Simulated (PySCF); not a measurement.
**NMR shielding calculation of C3H6B2O**

C3H6B2O, SMILES BOBC#CC, computed with GIAO mPW1PW91/pcSseg-2 NMR shielding, non-relativistic, gas phase (PySCF 2.14.0).

The geometry comes from this level: PBE0-D3(BJ)/def2-SVP. Figures and captions count atoms from 1; the log counts them from 0 in places.

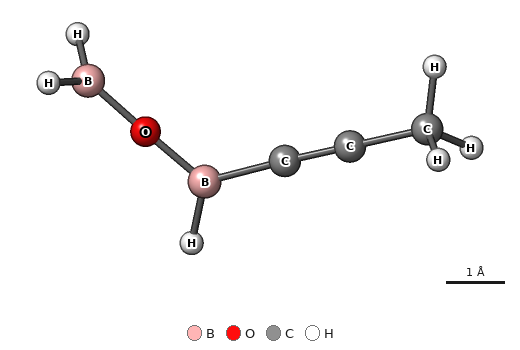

The structure as given in the input (ball-and-stick view, seen at a tilt). Bond lengths as drawn: B–C 1.52 Å, B–H 1.21 Å, B–O 1.33 to 1.34 Å, C–C 1.22 to 1.45 Å and C–H 1.10 Å.

## Input
```
{"job": {"kind": "nmr", "xc": "mPW1PW91", "basis": "pcSseg-2", "pop": false}, "charge": 0, "multiplicity": 1}
B      3.108940     0.469836     0.597054
O      2.095686    -0.047141    -0.094645
B      1.055899    -0.564348    -0.766958
C     -0.370571    -0.321493    -0.292220
C     -1.527260    -0.150445     0.057082
C     -2.899806     0.060066     0.473283
H      3.511163     1.574165     0.306272
H      3.593967    -0.185616     1.492289
H      1.293532    -1.222559    -1.753941
H     -3.487240    -0.866953     0.382956
H     -3.380268     0.822083    -0.160846
H     -2.955703     0.404845     1.517414
```

The first line tells a small driver script what to run in PySCF; the rest is the geometry in Å.

Hardware: 1 CPU thread, shared host.

Command:
```bash
OMP_NUM_THREADS=1 python <driver script> task.json out
```

## Output
```
coarse grid: 10240 points
cycle   1  E = -242.7962138976  dE =  5.909e-01  |g| = 6.861e-01  |ddm| = 2.428e+00
cycle   2  E = -242.6221567705  dE =  1.741e-01  |g| = 1.161e+00  |ddm| = 1.472e+00
cycle   3  E = -242.8802666358  dE = -2.581e-01  |g| = 1.769e-01  |ddm| = 8.970e-01
cycle   4  E = -242.8866523928  dE = -6.386e-03  |g| = 7.731e-02  |ddm| = 2.300e-01
cycle   5  E = -242.8877994450  dE = -1.147e-03  |g| = 4.053e-02  |ddm| = 8.724e-02
cycle   6  E = -242.8881902021  dE = -3.908e-04  |g| = 3.416e-03  |ddm| = 4.696e-02
cycle   7  E = -242.8881929948  dE = -2.793e-06  |g| = 1.115e-03  |ddm| = 6.496e-03
final grid: 99480 points
cycle   8  E = -242.8939186060  dE = -8.861e-05  |g| = 4.624e-03  |ddm| = 7.411e-02
cycle   9  E = -242.8939152059  dE =  3.400e-06  |g| = 6.478e-03  |ddm| = 1.212e-02
cycle  10  E = -242.8939232453  dE = -8.039e-06  |g| = 1.213e-03  |ddm| = 4.886e-03
cycle  11  E = -242.8939235331  dE = -2.878e-07  |g| = 4.806e-04  |ddm| = 1.848e-03
cycle  12  E = -242.8939235759  dE = -4.281e-08  |g| = 2.513e-04  |ddm| = 6.055e-04
cycle  13  E = -242.8939235902  dE = -1.426e-08  |g| = 3.413e-05  |ddm| = 2.056e-04
cycle  14  E = -242.8939235905  dE = -3.378e-10  |g| = 3.539e-06  |ddm| = 4.396e-05
```

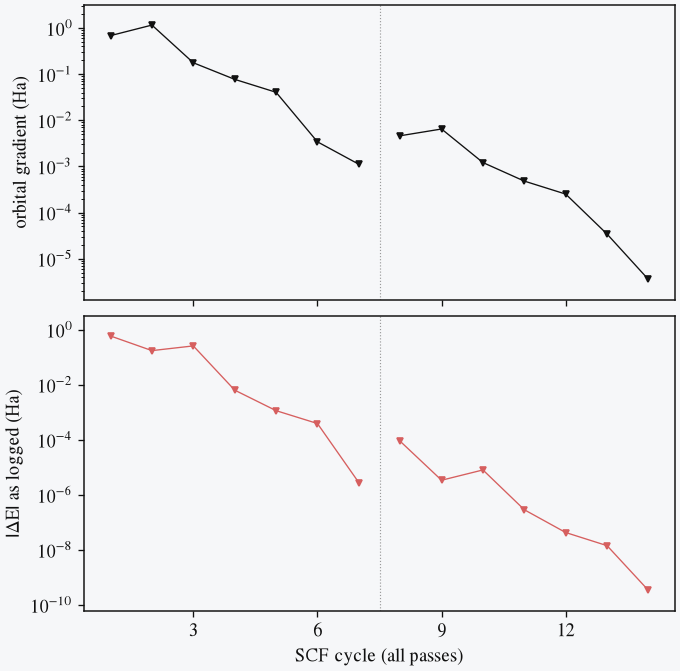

Convergence of the self-consistent field: orbital gradient and size of the energy change against the SCF cycle. The dotted line marks the change from a coarse to the final integration grid. The first 7 cycles use a coarse grid, the final grid takes over at cycle 8, and the field converges after 14 cycles in all.

```
converged SCF energy = -242.8939235905

GIAO shielding tensors (ppm)
atom      isotropic    diamagn.    paramagn.     s11        s22        s33       span
  0 B       55.858     194.749    -138.892      9.502     54.032    104.039     94.538
  1 O        1.187     407.409    -406.222   -135.224     53.023     85.763    220.987
  2 B       68.676     198.397    -129.722     33.464     66.687    105.876     72.412
  3 C       91.047     265.810    -174.763     -0.498      3.823    269.817    270.315
  4 C       64.351     267.210    -202.858    -26.947     -1.351    221.351    248.298
  5 C      177.442     244.348     -66.905    168.720    169.970    193.636     24.916
  6 H       25.897      29.165      -3.268     25.392     25.794     26.507      1.115
  7 H       25.904      28.912      -3.007     25.384     25.775     26.554      1.169
  8 H       26.339      27.863      -1.524     24.317     25.715     28.986      4.668
  9 H       29.233      27.839       1.394     24.676     27.470     35.552     10.876
 10 H       29.243      28.633       0.611     24.816     27.420     35.494     10.678
 11 H       29.309      29.710      -0.401     24.542     27.598     35.787     11.245
```

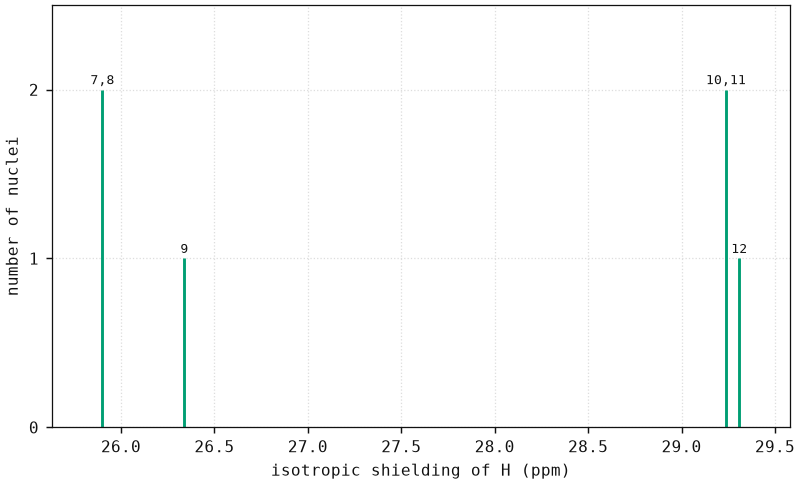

Isotropic shieldings of the hydrogen nuclei in this fixed geometry, labelled by atom number; shielding grows to the right, so chemical shift grows to the left. The least shielded is H7 (25.9 ppm), the most shielded H12 (29.3 ppm).

## Summary

```tsv
quantity	value
outcome	converged
total energy	−242.893924 hartree
HOMO	−7.74 eV
LUMO	−1.25 eV
dipole moment	2.04 D
isotropic shielding, B	55.9 to 68.7 ppm
isotropic shielding, O	1.2 ppm
isotropic shielding, C	64.4 to 177.4 ppm
isotropic shielding, H	25.9 to 29.3 ppm
wall time	43 s
peak memory	1.2 GiB
```

Hardware: one thread of Arm Neoverse V2. The machine was shared with other jobs.
